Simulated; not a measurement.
**ErN: density, localisation and related maps**

```
Er N
1.0
     4.84810    0.00000    0.00000
     0.00000    4.84810    0.00000
     0.00000    0.00000    4.84810
Er N
4 4
Direct
  0.50000 0.00000 0.00000
  0.00000 0.50000 0.00000
  0.00000 0.00000 0.50000
  0.50000 0.50000 0.50000
  0.00000 0.00000 0.00000
  0.50000 0.50000 0.00000
  0.50000 0.00000 0.50000
  0.00000 0.50000 0.50000
```

Space group Fm-3m; started from the rocksalt prototype; the SCF solution may not be the lowest one; Hubbard U of 6 eV on Er f only; spin-polarised.

Level of theory: DFT PBE+U, scalar-relativistic, plane waves, PAW.

Core electrons are frozen (PAW), and the valence fields are smoothed inside the atomic spheres.

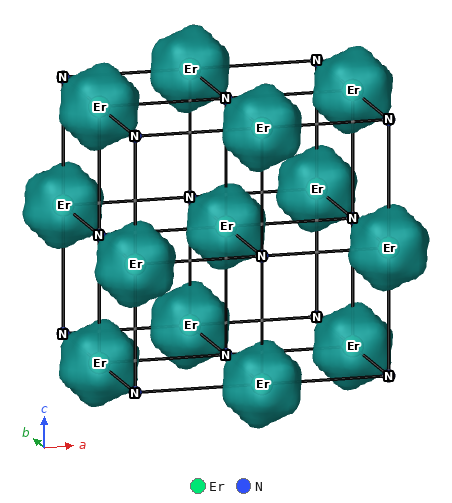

Figure 1. Isosurface of the spin density (up minus down) at +0.3 e/Å³ (teal), seen slightly off an axis. Sticks mark near contacts.

### Which atoms carry the moments, and with what signs?

The spin density sits on Er: +3.0 μB (×4) in one cell of 8 atoms: parallel moments, as they must be, since the calculation's own cell holds one magnetic site. The cell of the calculation (2 atoms) carries 3.0 μB of net spin moment.

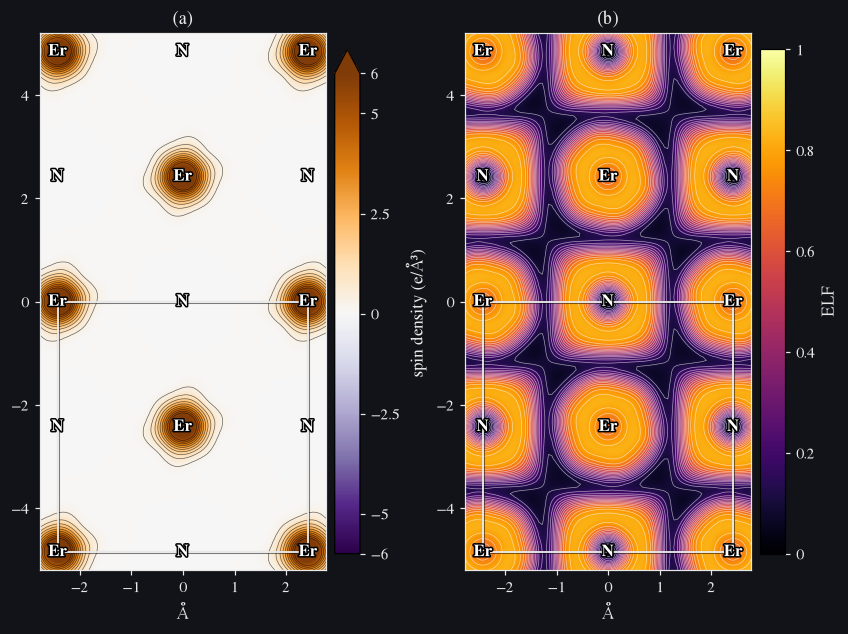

Figure 2. (a) magnetisation density (up minus down); (b) electron localisation function on the (001) plane of the conventional cell.

### What does the map show?

- The plane passes through Er and N nuclei.
- Er–N (2.42 Å): the ELF peaks at about 0.80 in the valence shell of N, 0.7 Å from its nucleus, and drops to about 0.15 between the two atoms (no shared electron pair shows on this line).
- The features right at Er lie inside the PAW spheres, where the map follows smoothed inner orbitals and isn't to be read closely.

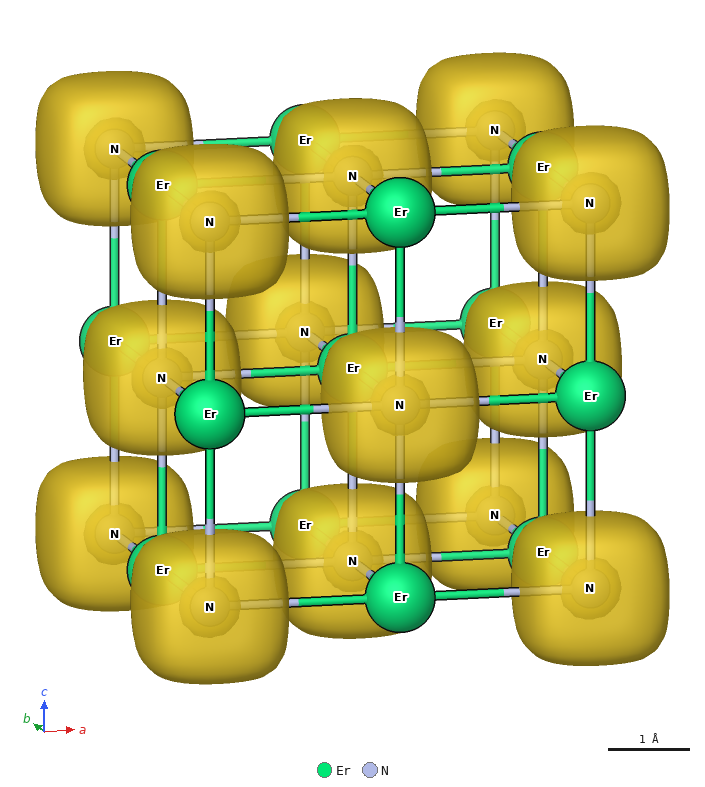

Figure 3. Isosurface of the ELF at 0.6 (yellow), seen slightly off an axis. Core shells and regions of very low density are left out. Sticks mark near contacts.

### Where are the electrons localised?

At this value the surface marks out four regions wrapped around N (the valence shell of each), counted in one cell of 8 atoms. Any copies at cell faces, edges or corners count once.

Time and hardware: the PBE+U single point behind this (2 atoms in its input) needed 17 s of wall time on 4 threads of Arm Neoverse V1, with a peak memory of 1 GiB. Command: `dft run input.yaml --threads 4 --pin off --max-ram 9216MiB --backend cpu --events-out ev --progress --plain --runs-dir out`. The host was shared, so the time is rough. The program was a development build.
